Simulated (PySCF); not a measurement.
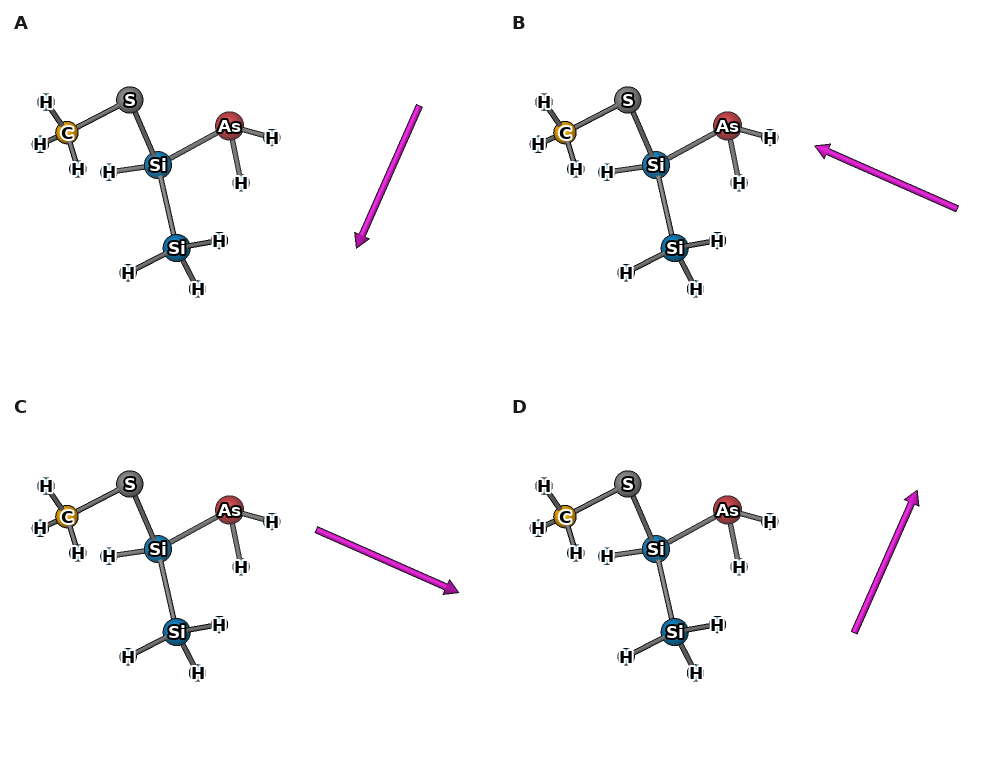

The same molecule four times, each with an arrow. Computed geometry: GFN2-xTB optimisation. No frequency run is at hand to confirm it as a minimum. Method: B3LYP/pcJ-1 (pcSseg-1 on As), gas phase (PySCF 2.14.0).

Question: Which arrow points along the dipole moment, from the negative to the positive end?

Answer: A. The dipole moment is 1.39 D.

The geometry is semi-empirical. Around As, Si such bond lengths and angles can be off by a tenth of an ångström or more and by several degrees, and values that hang on the shape move with them.

Run time: the PySCF run behind this (14 atoms in its input) took 2.8 min of wall time on one thread of Intel Xeon at 2.5 GHz, with a peak memory of 1 GiB. The host was shared with other jobs, which can slow a run.
